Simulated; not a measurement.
**Phonon-limited resistivity of AlNiW in the AlB2 type**

Wanted: the electron–phonon coupling λ, α²F(ω) and the phonon-limited resistivity of AlNiW in the AlB2 type, on meshes from cheap to dear.

Calculated with an electronic-structure code; DFT PBE, scalar-relativistic, plane waves, PAW; PAW set soft_1.

The structure was built from a prototype and need not be the compound's stable phase.

### Step 1. The structure

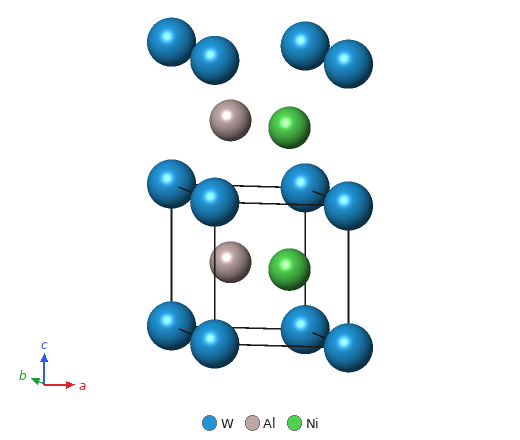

The cell as given, slightly off an axis (tungsten blue, aluminium light grey, nickel green). 1×1×2 cells are drawn. Some periodic images of atoms are drawn too.

### Step 2. Relaxing cell and atoms

The structure is brought to rest under this functional.

Contents of input.yaml:

```yaml
crystal:
  lattice:
    - [3.62424, 0.0, 0.0]
    - [-1.81212, 3.13868, 0.0]
    - [0.0, 0.0, 3.80545]
  atoms:
    - { symbol: W, position: [0.0, 0.0, 0.0] }
    - { symbol: Al, position: [0.33333333, 0.66666667, 0.5] }
    - { symbol: Ni, position: [0.66666667, 0.33333333, 0.5] }
kpoints:
  mp_grid: { grid: [9, 9, 8] }
hamiltonian:
  xc: pbe
  pseudopotentials: { kind: paw, paw: { folder: soft_1 } }
scf:
  occupations: { method: gaussian, width: 0.1 }
output:
  forces: true
  stress: true
  eigenvalues: true
relax:
  adjacent_minimum: "off"
  f_tol: 0.005
  max_steps: 80
  cell: { stress_tol: 0.05 }
```

Launch:

```sh
> dft run input.yaml --threads 4 --pin off --max-ram 12288MiB --backend cpu --events-out ev --progress --plain --runs-dir out
```

Numbers of over 12 decimals in the logs are rounded to 6 here.

Output:

```text
Engine: dft, aarch64-unknown-linux-gnu
Pseudopotentials: kind: paw
Pseudopotential: W, paw, valence charge 14, recommended cutoff 420 eV (normal), soft_1/W.paw
Pseudopotential: Al, paw, valence charge 3, recommended cutoff 420 eV (normal), soft_1/Al.paw
Pseudopotential: Ni, paw, valence charge 18, recommended cutoff 420 eV (normal), soft_1/Ni.paw
Functional definition: PBE
  parameter kappa = 0.804
  parameter beta = 0.066725
  exchange = pbe_x(kappa = kappa, mu = beta*pi^2/3)
  correlation = pbe_c(beta = beta)
Crystal: 3 atoms, lattice volume = 43.288 Å³
Basis set: ecut = 420 eV, 841 PW (Γ), exchange–correlation on 50×50×54 points (8 copies of the dense FFT grid, shifted against one another)
Bands: 22, of which v1, the nominal top of the filled ones, is band 18 counted from 1 (17 counted from 0)
Symmetry: 12 space group operations
Space group: P-6m2 (ITA 187), of the structure as read, at distance tolerance 3.5e-5 Å
k-points: 60 of 648 (time reversal used)
Non-local potential: W, projectors of the file, l = 0: 3, l = 1: 2, l = 2: 2, l = 3: 1
Non-local potential: Al, projectors of the file, l = 0: 2, l = 1: 2, l = 2: 1
Non-local potential: Ni, projectors of the file, l = 0: 3, l = 1: 2, l = 2: 3, l = 3: 1
PAW form: soft (Blöchl's): semilocal exchange-correlation on the pseudo side does not see the compensation charge
PAW one-centre angular grid: W, 590 points (default); XC on 64 Gauss nodes
PAW one-centre angular grid: Al, 110 points (default); XC on 64 Gauss nodes
PAW one-centre angular grid: Ni, 590 points (default); XC on 64 Gauss nodes
Initial density: superposition of atomic densities (chi_scale 0.1, normalization cell, long waves kept (reshape's long-wave potential 0.00 eV rms))
Initial wavefunctions: pseudopotential atomic-orbital guess
Functional: x = pbe(κ = 0.804, μ = 0.219515), c = pbe(β = 0.066725)
SCF iter   1: F=—  HF=-16768.341470 eV  |F-HF|=—  |Δ(HF+E_count)|=         —  Δρ=2.64e-1  dr2=3.81e1  ethr=3.10e-3  ⟨swp⟩=5.1  Hψ=5509  notcnv=0
preconditioner: auto → Kerker (q_TF=auto, 2.633 Å⁻¹)  [metal: Δε(μ)=0.061 eV  Ē_g=8.100 eV  σ=0.100 eV  W_gap=0.32  n_scr=20 (ndim 8)  ℏωp=24.6 eV  f_vac=0.000  D(μ)=1.77/eV (n_scr^D=20)]
SCF iter   2: F=—  HF=-16765.228151 eV  |F-HF|=—  |Δ(HF+E_count)|=    3.11e0  Δρ=3.63e-1  dr2=3.22e1  ethr=3.10e-3  ⟨swp⟩=4.0  Hψ=3900  notcnv=0  defer=14
SCF iter   3: F=—  HF=-16762.481541 eV  |F-HF|=—  |Δ(HF+E_count)|=    2.75e0  Δρ=6.33e-2  dr2=4.24e0  ethr=3.10e-3  ⟨swp⟩=3.4  Hψ=3376  notcnv=0  defer=1
SCF iter   4: F=—  HF=-16762.929497 eV  |F-HF|=—  |Δ(HF+E_count)|=   4.48e-1  Δρ=2.74e-1  dr2=2.76e1  ethr=3.10e-3  ⟨swp⟩=3.0  Hψ=2818  notcnv=0  defer=12  recentre
SCF iter   5: F=—  HF=-16761.590435 eV  |F-HF|=—  |Δ(HF+E_count)|=    1.34e0  Δρ=2.88e-2  dr2=2.10e-1  ethr=3.10e-3  ⟨swp⟩=2.2  Hψ=2501  notcnv=0  defer=3
SCF iter   6: F=—  HF=-16761.656108 eV  |F-HF|=—  |Δ(HF+E_count)|=   6.57e-2  Δρ=4.61e-2  dr2=8.61e-1  ethr=6.01e-4  ⟨swp⟩=2.1  Hψ=2047  notcnv=0  defer=11  recentre
SCF iter   7: F=—  HF=-16761.592868 eV  |F-HF|=—  |Δ(HF+E_count)|=   6.32e-2  Δρ=1.20e-2  dr2=5.84e-2  ethr=6.01e-4  ⟨swp⟩=2.0  Hψ=1853  notcnv=0  defer=12
SCF iter   8: F=—  HF=-16761.587786 eV  |F-HF|=—  |Δ(HF+E_count)|=   5.08e-3  Δρ=2.93e-3  dr2=3.46e-3  ethr=1.67e-4  ⟨swp⟩=1.0  Hψ=1565  notcnv=0  defer=12
SCF iter   9: F=—  HF=-16761.587576 eV  |F-HF|=—  |Δ(HF+E_count)|=   2.09e-4  Δρ=2.17e-3  dr2=1.79e-3  ethr=9.89e-6  ⟨swp⟩=1.9  Hψ=1696  notcnv=0  defer=12
SCF iter  10: F=—  HF=-16761.587434 eV  |F-HF|=—  |Δ(HF+E_count)|=   1.42e-4  Δρ=9.80e-4  dr2=3.67e-4  ethr=5.11e-6  ⟨swp⟩=1.0  Hψ=1340  notcnv=0  defer=12
SCF iter  11: F=—  HF=-16761.587404 eV  |F-HF|=—  |Δ(HF+E_count)|=   3.05e-5  Δρ=3.91e-4  dr2=6.08e-5  ethr=1.05e-6  ⟨swp⟩=1.0  Hψ=1308  notcnv=0  defer=12
SCF iter  12: F=—  HF=-16761.587423 eV  |F-HF|=—  |Δ(HF+E_count)|=   1.95e-5  Δρ=2.50e-5  dr2=3.53e-7  ethr=1.74e-7  ⟨swp⟩=1.1  Hψ=1323  notcnv=0  defer=12
SCF iter  13: F=-16761.587423 eV  HF=-16761.587423 eV  |F-HF|=2.56e-8  |Δ(HF+E_count)|=   2.92e-8  Δρ=8.59e-6  dr2=2.14e-8  ethr=2.86e-10  ⟨swp⟩=5.4  Hψ=5622  notcnv=0
SCF 1 converged in 13 iterations: F = -16761.587423 eV  dr2 = 2.14e-8
  greatest PAW one-centre occupation: 1.001 electrons in one spin orbital (limit 2), on the Ni atom at site 2 (counted from 0), in its partial waves of l = 1
relax step   1: F+E_penalty+E_count = -16761.58742327 eV  Δ(F+E_penalty+E_count) = +0.000e0 eV  max|allowed force component| = 7.710e-19 eV/Å  Δτ_max = 0.0000 Å  P = +2.220 GPa  Ω = 43.288 Å³  (13 SCF iters, dr2 threshold 1.00e-7 eV, accepted)
Crystal: 3 atoms, lattice volume = 42.615 Å³
Basis set: ecut = 420 eV, 853 PW (Γ), exchange–correlation on 50×50×54 points (8 copies of the dense FFT grid, shifted against one another)
Initial density: handed on by an earlier stage of this run
Initial wavefunctions: those handed on with the density
iter 1 solved again at ethr=6.11e-5 eV; its pass at ethr=3.10e-3 eV (dr2=2.14e-2 eV) is discarded
SCF iter   1: F=—  HF=-16761.946642 eV  |F-HF|=—  |Δ(HF+E_count)|=         —  Δρ=8.70e-3  dr2=2.14e-2  ethr=6.11e-5  ⟨swp⟩=2.0  Hψ=8525  notcnv=0
preconditioner: auto → Kerker (q_TF=auto, 2.640 Å⁻¹)  [metal: Δε(μ)=0.025 eV  Ē_g=5.566 eV  σ=0.100 eV  W_gap=0.14  n_scr=20 (ndim 8)  ℏωp=24.8 eV  f_vac=0.000  D(μ)=1.81/eV (n_scr^D=20)]
SCF iter   2: F=—  HF=-16761.945534 eV  |F-HF|=—  |Δ(HF+E_count)|=   1.11e-3  Δρ=3.78e-3  dr2=4.46e-3  ethr=6.11e-5  ⟨swp⟩=1.4  Hψ=1371  notcnv=0
SCF iter   3: F=—  HF=-16761.945098 eV  |F-HF|=—  |Δ(HF+E_count)|=   4.36e-4  Δρ=1.74e-3  dr2=1.07e-3  ethr=1.28e-5  ⟨swp⟩=2.2  Hψ=1782  notcnv=0
SCF iter   4: F=—  HF=-16761.944987 eV  |F-HF|=—  |Δ(HF+E_count)|=   1.11e-4  Δρ=3.74e-4  dr2=4.46e-5  ethr=3.05e-6  ⟨swp⟩=2.3  Hψ=1954  notcnv=0
SCF iter   5: F=—  HF=-16761.945040 eV  |F-HF|=—  |Δ(HF+E_count)|=   5.34e-5  Δρ=1.46e-4  dr2=9.24e-6  ethr=1.28e-7  ⟨swp⟩=2.0  Hψ=2319  notcnv=0
SCF iter   6: F=—  HF=-16761.945040 eV  |F-HF|=—  |Δ(HF+E_count)|=   5.69e-7  Δρ=3.52e-5  dr2=6.01e-7  ethr=2.64e-8  ⟨swp⟩=2.1  Hψ=2018  notcnv=0
SCF iter   7: F=-16761.945039 eV  HF=-16761.945040 eV  |F-HF|=6.31e-8  |Δ(HF+E_count)|=   1.11e-7  Δρ=1.07e-5  dr2=6.60e-8  ethr=8.57e-10  ⟨swp⟩=6.6  Hψ=6987  notcnv=0
SCF 2 converged in 7 iterations: F = -16761.945039 eV  dr2 = 6.60e-8
  greatest PAW one-centre occupation: 1.000 electrons in one spin orbital (limit 2), on the Ni atom at site 2 (counted from 0), in its partial waves of l = 1
[...]
SCF iter   7: F=-16762.315088 eV  HF=-16762.315088 eV  |F-HF|=1.50e-8  |Δ(HF+E_count)|=   4.37e-8  Δρ=8.02e-6  dr2=2.24e-8  ethr=8.57e-10  ⟨swp⟩=4.0  Hψ=4614  notcnv=0
SCF 3 converged in 7 iterations: F = -16762.315088 eV  dr2 = 2.24e-8
relax step   3: F+E_penalty+E_count = -16762.31508784 eV  Δ(F+E_penalty+E_count) = -3.700e-1 eV  max|allowed force component| = 1.166e-16 eV/Å  Δτ_max = 0.0000 Å  P = -0.532 GPa  Ω = 42.775 Å³  energy of the carried Pulay correction = +2.675e-4 eV  (7 SCF iters, dr2 threshold 3.00e-7 eV, accepted)
[... from here on, the SCF cycles and remarks between the steps are left out ...]
relax step   4: F+E_penalty+E_count = -16762.58595500 eV  Δ(F+E_penalty+E_count) = -2.709e-1 eV  max|allowed force component| = 7.671e-17 eV/Å  Δτ_max = 0.0000 Å  P = +2.810 GPa  Ω = 41.589 Å³  energy of the carried Pulay correction = +7.517e-4 eV  (6 SCF iters, dr2 threshold 3.00e-7 eV, accepted)
relax step   5: F+E_penalty+E_count = -16762.95245954 eV  Δ(F+E_penalty+E_count) = -3.665e-1 eV  max|allowed force component| = 1.573e-16 eV/Å  Δτ_max = 0.0000 Å  P = +0.096 GPa  Ω = 41.598 Å³  energy of the carried Pulay correction = +7.887e-4 eV  (7 SCF iters, dr2 threshold 3.00e-7 eV, accepted)
relax step   6: F+E_penalty+E_count = -16763.15851964 eV  Δ(F+E_penalty+E_count) = -2.061e-1 eV  max|allowed force component| = 6.168e-17 eV/Å  Δτ_max = 0.0000 Å  P = +4.769 GPa  Ω = 40.409 Å³  energy of the carried Pulay correction = +1.288e-3 eV  (6 SCF iters, dr2 threshold 3.00e-7 eV, accepted)
relax step   7: F+E_penalty+E_count = -16763.22727414 eV  Δ(F+E_penalty+E_count) = -6.875e-2 eV  max|allowed force component| = 2.159e-17 eV/Å  Δτ_max = 0.0000 Å  P = -0.636 GPa  Ω = 41.282 Å³  energy of the carried Pulay correction = +9.697e-4 eV  (8 SCF iters, dr2 threshold 3.00e-7 eV, accepted)
relax step   8: F+E_penalty+E_count = -16763.22938735 eV  Δ(F+E_penalty+E_count) = -2.113e-3 eV  max|allowed force component| = 3.084e-17 eV/Å  Δτ_max = 0.0000 Å  P = +0.378 GPa  Ω = 41.066 Å³  energy of the carried Pulay correction = +1.059e-3 eV  (6 SCF iters, dr2 threshold 3.00e-7 eV, accepted)
relax step   9: F+E_penalty+E_count = -16763.22947052 eV  Δ(F+E_penalty+E_count) = -8.316e-5 eV  max|allowed force component| = 4.318e-17 eV/Å  Δτ_max = 0.0000 Å  P = -0.025 GPa  Ω = 41.144 Å³  energy of the carried Pulay correction = +1.028e-3 eV  (6 SCF iters, dr2 threshold 3.00e-7 eV, accepted)
relax step  10: F+E_penalty+E_count = -16763.25904765 eV  Δ(F+E_penalty+E_count) = -2.958e-2 eV  max|allowed force component| = 4.318e-17 eV/Å  Δτ_max = 0.0000 Å  P = +1.156 GPa  Ω = 41.144 Å³  stress off target by 1.74e0 GPa  SCF on the basis re-selected at this cell (its energy is not comparable with the rows above)  (7 SCF iters)
relax step  11: F+E_penalty+E_count = -16763.26160478 eV  Δ(F+E_penalty+E_count) = -2.557e-3 eV  max|allowed force component| = 7.093e-17 eV/Å  Δτ_max = 0.0000 Å  P = +0.200 GPa  Ω = 41.340 Å³  energy of the carried Pulay correction = -7.200e-5 eV  (6 SCF iters, dr2 threshold 3.00e-7 eV, accepted)
relax step  12: F+E_penalty+E_count = -16763.26163860 eV  Δ(F+E_penalty+E_count) = -3.381e-5 eV  max|allowed force component| = 5.860e-17 eV/Å  Δτ_max = 0.0000 Å  P = -0.019 GPa  Ω = 41.385 Å³  energy of the carried Pulay correction = -8.937e-5 eV  (6 SCF iters, dr2 threshold 1.83e-7 eV, accepted)
iter 1 solved again at ethr=3.47e-8 eV; its pass at ethr=3.10e-3 eV (dr2=1.22e-5 eV) is discarded
SCF iter   1: F=—  HF=-16763.261686 eV  |F-HF|=—  |Δ(HF+E_count)|=         —  Δρ=2.52e-4  dr2=5.62e-7  ethr=3.47e-8  ⟨swp⟩=3.0  Hψ=9061  notcnv=0
preconditioner: auto → none  [metal: Δε(μ)=0.011 eV  Ē_g=5.790 eV  σ=0.100 eV  W_gap=0.06  n_scr=8 (ndim 8)  ℏωp=25.2 eV  f_vac=0.000  D(μ)=3.55/eV (n_scr^D=44)]
SCF iter   2: F=—  HF=-16763.261721 eV  |F-HF|=—  |Δ(HF+E_count)|=   3.53e-5  Δρ=1.26e-4  dr2=1.42e-7  ethr=1.60e-9  ⟨swp⟩=1.3  Hψ=1336  notcnv=0
SCF iter   3: F=—  HF=-16763.261734 eV  |F-HF|=—  |Δ(HF+E_count)|=   1.27e-5  Δρ=3.61e-6  dr2=2.32e-9  ethr=4.06e-10  ⟨swp⟩=1.0  Hψ=1320  notcnv=0
SCF iter   4: F=—  HF=-16763.261734 eV  |F-HF|=—  |Δ(HF+E_count)|=   1.25e-9  Δρ=6.89e-7  dr2=1.35e-10  ethr=6.64e-12  ⟨swp⟩=2.0  Hψ=2357  notcnv=0
iter 5 did not close the SCF: its close was put off for the readings that it lacked (scf_convergence_deferred on its scf_iter line)
SCF iter   5: F=-16763.261734 eV  HF=-16763.261734 eV  |F-HF|=3.64e-12  |Δ(HF+E_count)|=  2.55e-11  Δρ=1.34e-7  dr2=4.14e-12  ethr=1.00e-12  ⟨swp⟩=1.6  Hψ=1562  notcnv=0
SCF iter   6: F=-16763.261734 eV  HF=-16763.261734 eV  |F-HF|=0.00e0  |Δ(HF+E_count)|=    0.00e0  Δρ=2.77e-8  dr2=2.30e-13  ethr=1.00e-12  ⟨swp⟩=3.3  Hψ=5048  notcnv=0
SCF 13 converged in 6 iterations: F = -16763.261734 eV  dr2 = 2.30e-13
relax step  13: F+E_penalty+E_count = -16763.26173418 eV  Δ(F+E_penalty+E_count) = -9.559e-5 eV  max|allowed force component| = 6.785e-17 eV/Å  Δτ_max = 0.0000 Å  P = -0.018 GPa  Ω = 41.385 Å³  stress off target by 1.94e-2 GPa  SCF on the basis re-selected at this cell (its energy is not comparable with the rows above)  (6 SCF iters)
basis re-selected at this cell: Δ(F+E_penalty+E_count) = -9.559e-5 eV, ΔP = +0.001 GPa vs the last step (what re-selecting the basis moved, of the pressure what is left beyond the Pulay correction that the steps carried, after the strain that the cell walked since its last selection, with what the two solves' SCF thresholds leave and, on support functions, any second-order correction that the steps lacked; it is no m [...]
SCF converged after 6 iterations
Free energy (F): -16763.261734 eV
Harris-Foulkes:  -16763.261734 eV  (|F-HF|=0.00e0)
Internal energy: -16763.243973 eV  (E = F + TS)
E sigma→0 (E₀):  -16763.252854 eV
Entropy (-TS):   -0.017761 eV (-5.920 meV/atom)
Fermi energy:    16.307793 eV
--- Per-component energies (eV) ---
  E_band       = -454.136932
  E_kinetic    = 784.976389
  E_local      = -4529.661612  (includes V_loc(G=0)·N_el)
  E_nonlocal   = -133.461654
  E_hartree    = 2296.964007
  E_xc         = -418.804928
  E_vxc        = -406.856057  (∫ρ·V_xc dr)
  E_paw        = -10703.100784  (= ΣΔE_a)
  E_vpaw       = -763.063145  (= ΣTr[D̂ρ^β])
  E_aug_tail   = 0.001147  (compensation charges beyond the density's cutoff)
  E_ewald      = -4060.156538
  E_smearing   = -0.017761  (= −TS)
  E_closure    = -0.000000  (closes the sum)
  Σ components = -16763.261734   (vs F -16763.261734, Δ=0.00e0)
--- Forces (eV/Å), atoms counted from 1 ---
  atom   1  W     -0.00000000     0.00000000    -0.00000000
  atom   2  Al    -0.00000000     0.00000000    -0.00000000
  atom   3  Ni     0.00000000    -0.00000000    -0.00000000
  max |Σ_I F_I| component: 9.25e-18 eV/Å
--- Stress (GPa, compression-positive) ---
       -0.019382      -0.000000       0.000000
       -0.000000      -0.019382       0.000000
        0.000000       0.000000      -0.016127
  P = ⅓ Tr σ = -0.0183 GPa (-0.183 kbar)
--- Band table (eV; the first three rows and the last of 60) ---
  k-point 0: bands = [... 14 lower, 14.2862, 14.7032, 14.7032, 18.6533, 18.6533, 19.3219, 19.9667, 19.9667]
  k-point 1: bands = [... 14 lower, 14.6611, 14.9249, 14.9249, 17.5093, 17.5093, 19.4748, 21.4043, 21.4043]
  k-point 2: bands = [... 14 lower, 15.3538, 15.3538, 15.7303, 16.5830, 16.5830, 19.7750, 20.6537, 22.5974]
  k-point 59: bands = [... 14 lower, 14.5026, 14.9651, 15.7071, 16.1043, 17.6746, 18.3167, 19.6121, 20.9866]
--- Relaxed structure (11 steps of the walk, 11 accepted, 2 SCFs on fresh bases) ---
  F+E_penalty+E_count = -16763.26173418 eV   max|allowed force component| = 6.785e-17 eV/Å   (the final SCF, on the basis selected at the relaxed cell)
  cell:  # Å, volume = 41.3855 Å³
    - [4.166391, 0.0, 0.0]
    - [-2.083196, 3.608201, 0.0]
    - [0.0, 0.0, 2.752944]
  atoms:
    - { symbol: W, position: [0, 0, 0.0] }
    - { symbol: Al, position: [0.333333, 0.666667, 0.5] }
    - { symbol: Ni, position: [0.666667, 0.333333, 0.5] }
```

Wall time 20 s (4 threads of Arm Neoverse V2, shared host); peak memory 0.43 GiB.

This run has no spin polarisation, although Ni can carry a moment.

Step by step:

| step | energy less that of the first step (eV) | largest force component (eV/Å) | pressure (GPa) | volume (Å³) |
| --- | --- | --- | --- | --- |
| 1 | 0.0000 | 0.0000 | 2.22 | 43.29 |
| 2 | -0.3576 | 0.0000 | 2.80 | 42.61 |
| 3 | -0.7277 | 0.0000 | -0.53 | 42.78 |
| 4 | -0.9985 | 0.0000 | 2.81 | 41.59 |
| 5 | -1.3650 | 0.0000 | 0.10 | 41.60 |
| 6 | -1.5711 | 0.0000 | 4.77 | 40.41 |
| 7 | -1.6399 | 0.0000 | -0.64 | 41.28 |
| 8 | -1.6420 | 0.0000 | 0.38 | 41.07 |
| 9 | -1.6420 | 0.0000 | -0.02 | 41.14 |
| 10* | -1.6716 | 0.0000 | 1.16 | 41.14 |
| 11 | -1.6742 | 0.0000 | 0.20 | 41.34 |
| 12 | -1.6742 | 0.0000 | -0.02 | 41.39 |
| 13* | -1.6743 | 0.0000 | -0.02 | 41.39 |

Relaxation steps marked * repeat the geometry before them on a plane-wave basis chosen anew for their cell, so energy and pressure can jump there.

Forces are held to the 12 operations that the run works with; a distortion that breaks them can't arise in this run.

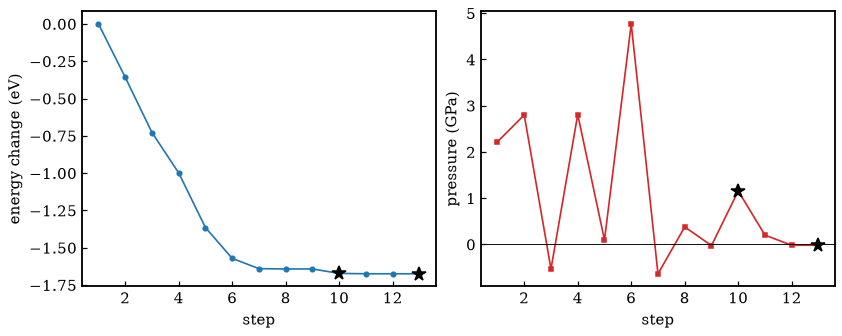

Energy and pressure along the relaxation. Stars mark steps on a basis chosen anew.

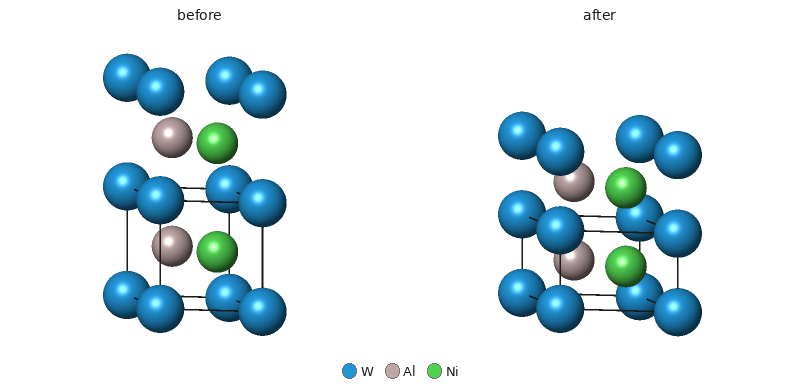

Before and after, at one scale.

| cell as run | before | after | change |
| --- | --- | --- | --- |
| a (Å) | 3.624 | 4.166 | +15.0 % |
| b (Å) | 3.624 | 4.166 | +15.0 % |
| c (Å) | 3.805 | 2.753 | -27.7 % |
| volume (Å³/atom) | 14.43 | 13.80 | -4.4 % |

The relaxed structure:

```xyz
3
Lattice="4.1664 0.0000 0.0000 -2.0832 3.6082 0.0000 0.0000 0.0000 2.7529" Properties=species:S:1:pos:R:3 pbc="T T T"
W     0.0000    0.0000    0.0000
Al    0.0000    2.4055    1.3765
Ni    2.0832    1.2027    1.3765
```

This step gave:

| Quantity | Value |
| --- | --- |
| pressure | -0.01830 GPa |
| volume per atom | 13.80 Å³/atom |
| metallic on mesh | yes |
| gap on the k-mesh | 0 eV |

The largest force is now zero by symmetry and the largest stress component 0.019 GPa.

### Step 3. Tight relaxation

No force is left; the cell is relaxed once more with another smearing and tight thresholds.

input.yaml, the sections that differ from step 2:

```yaml
crystal:
  lattice:
    - [4.1663913389, 0.0, 0.0]
    - [-2.0831956695, 3.6082007416, 0.0]
    - [0.0, 0.0, 2.7529438196]
  atoms:
    - { symbol: W, position: [0.0, 0.0, 0.0] }
    - { symbol: Al, position: [0.3333333333, 0.6666666667, 0.5] }
    - { symbol: Ni, position: [0.6666666667, 0.3333333333, 0.5] }
kpoints:
  mp_grid: { grid: [9, 9, 9] }
scf:
  occupations: { method: methfessel_paxton, width: 0.2 }
relax:
  adjacent_minimum: "off"
  f_tol: 0.001
  max_steps: 60
  cell: { stress_tol: 0.01 }
# hamiltonian, output: as in step 2
```

Output:

```text
[the first part of the log is left out]
  E_vxc        = -406.847145  (∫ρ·V_xc dr)
  E_paw        = -10703.055596  (= ΣΔE_a)
  E_vpaw       = -762.978384  (= ΣTr[D̂ρ^β])
  E_aug_tail   = 0.001149  (compensation charges beyond the density's cutoff)
  E_ewald      = -4060.975598
  E_smearing   = -0.008661  (= −TS)
  E_closure    = -0.000000  (closes the sum)
  Σ components = -16763.247248   (vs F -16763.247248, Δ=0.00e0)
[...]
--- Stress (GPa, compression-positive) ---
       -0.001440       0.000000       0.000000
        0.000000      -0.001440       0.000000
        0.000000       0.000000      -0.001650
  P = ⅓ Tr σ = -0.0015 GPa (-0.015 kbar)
--- Band table (eV; the first three rows and the last of 60) ---
[...]
--- Relaxed structure (4 steps of the walk, 4 accepted, 1 SCFs on fresh bases) ---
[...]
cell:  # Å, volume = 41.3866 Å³
    - [4.161529, 2.8833703131052784e-11, 0.0]
    - [-2.080764, 3.603990, 0.0]
    - [0.0, 0.0, 2.759453]
  atoms:
    - { symbol: W, position: [0, 0, 0.0] }
    - { symbol: Al, position: [0.333333, 0.666667, 0.5] }
    - { symbol: Ni, position: [0.666667, 0.333333, 0.5] }
```

Elapsed: 6.4 s, on 4 threads; peak memory 0.42 GiB; 24 s of CPU time.

The steps of the relaxation:

| step | energy less that of the first step (eV) | largest force component (eV/Å) | pressure (GPa) | volume (Å³) |
| --- | --- | --- | --- | --- |
| 1 | 0.0000 | 0.0000 | 0.01 | 41.39 |
| 2 | -0.0001 | 0.0000 | -0.13 | 41.41 |
| 3 | -0.0001 | 0.0000 | 0.14 | 41.36 |
| 4 | -0.0001 | 0.0000 | 0.00 | 41.39 |
| 5 | -0.0001 | 0.0000 | 0.00 | 41.39 |

The log counts 1 steps on a newly chosen plane-wave basis, not all of them marked here; energy and pressure can jump at such steps.

| conventional cell, symmetrised | before | after | change |
| --- | --- | --- | --- |
| a (Å) | 4.166 | 4.162 | -0.1 % |
| b (Å) | 4.166 | 4.162 | -0.1 % |
| c (Å) | 2.753 | 2.759 | +0.2 % |
| volume (Å³/atom) | 13.80 | 13.80 | +0.0 % |

The relaxed structure:

```cif
data_structure
_symmetry_space_group_name_H-M 'P 1'
_symmetry_Int_Tables_number 1
_cell_length_a 4.1615
_cell_length_b 4.1615
_cell_length_c 2.7595
_cell_angle_alpha 90.000
_cell_angle_beta 90.000
_cell_angle_gamma 120.000
_cell_volume 41.39
loop_
_atom_site_label
_atom_site_type_symbol
_atom_site_fract_x
_atom_site_fract_y
_atom_site_fract_z
_atom_site_occupancy
W1 W 0.00000 0.00000 0.00000 1
Al2 Al 0.33333 0.66667 0.50000 1
Ni3 Ni 0.66667 0.33333 0.50000 1
```

This step gave:

* pressure: -0.001510 GPa

The largest force is now zero by symmetry and the largest stress component 0.0017 GPa, small enough for phonons.

(Part 1 of 4 ends here.)

[Logs are printed without paths, hosts, clocks, repeated set-up lines and the standing remarks that a program may print on its own settings, such as how far it seeks lower states.]

[Hosts, paths, dates, database ids (printed as entryN), source tags and the programs' standing remarks are cut or masked in the printed files.]
